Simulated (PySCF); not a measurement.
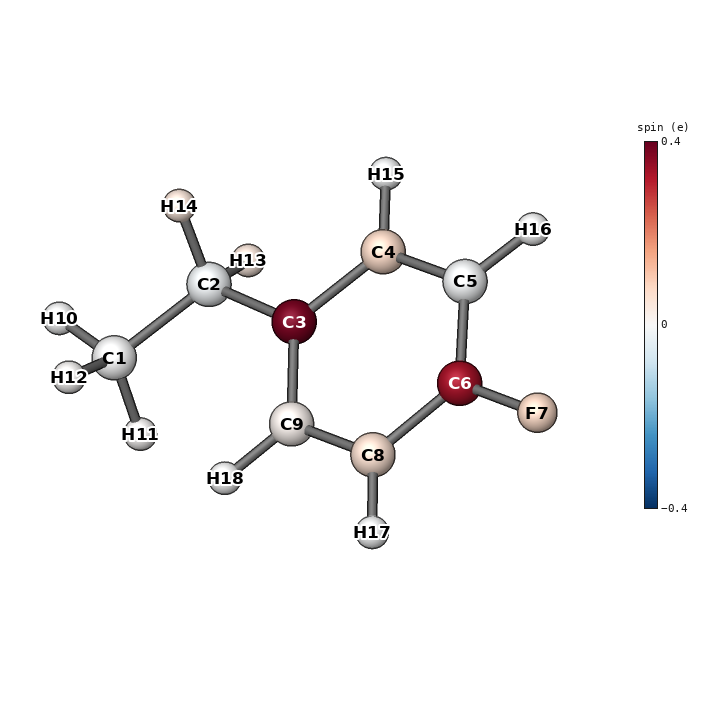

Atoms are coloured by their Mulliken spin populations. Charge +1, doublet. Computed geometry: GFN2-xTB optimisation. No frequency run is at hand to confirm it as a minimum. Level of theory: UKS B3LYP, pcH-1 on C F H, non-relativistic (PySCF 2.14.0).

Give the Mulliken spin populations atom by atom.

| atom | value (e) |
| --- | --- |
| C1 | 0.00 |
| C2 | −0.01 |
| C3 | 0.38 |
| C4 | 0.07 |
| C5 | −0.01 |
| C6 | 0.33 |
| F7 | 0.08 |
| C8 | 0.06 |
| C9 | 0.02 |
| H10 | 0.00 |
| H11 | 0.00 |
| H12 | 0.00 |
| H13 | 0.04 |
| H14 | 0.04 |
| H15 | 0.00 |
| H16 | 0.00 |
| H17 | 0.00 |
| H18 | 0.00 |

Mulliken values depend strongly on the basis set.

The PySCF run behind this (18 atoms in its input) needed 2.4 min of wall time on one thread (processor not recorded).
